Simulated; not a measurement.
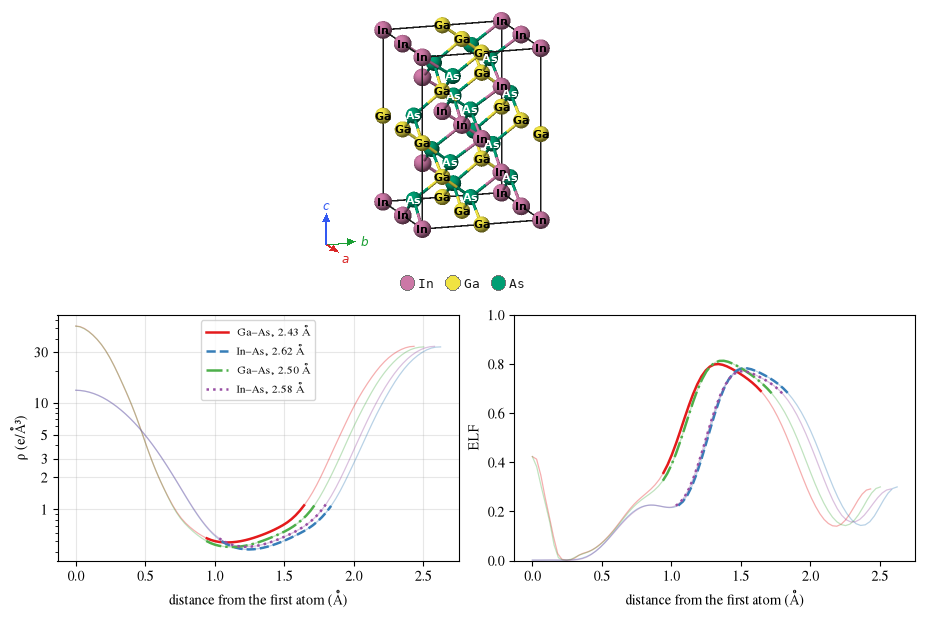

InGaAs2. Valence electron density and ELF along straight lines between neighbouring atoms. Thin, pale parts lie inside the atomic spheres. The structure is drawn too.

Space group Ima2; a generated structure, not necessarily the stable one.

Level of theory: DFT HSE06, scalar-relativistic, plane waves, PAW.

Core electrons are frozen (PAW), and the valence fields are smoothed inside the atomic spheres.

### What can be read from the curves?

Ga–As (2.43 Å): ρ at the midpoint is about 0.51 e/Å³; the ELF peaks at about 0.80 between the atoms (a shared electron pair).
In–As (2.62 Å): ρ is about 0.43 e/Å³ halfway; the ELF peaks at about 0.80 between the atoms; a covalent bond.
Ga–As (2.50 Å): ρ is about 0.46 e/Å³ halfway; the ELF peaks at about 0.80 between the atoms (localised, covalent bonding).
In–As (2.58 Å): ρ is about 0.45 e/Å³ halfway; the ELF peaks at about 0.75 between the atoms; a covalent bond.

Timing: the HSE06 single point behind this (16 atoms in its input) took 77 s of wall time on 16 threads of Arm Neoverse V2, with a peak memory of 8.3 GiB. The host was shared with other jobs. The program was a development build.
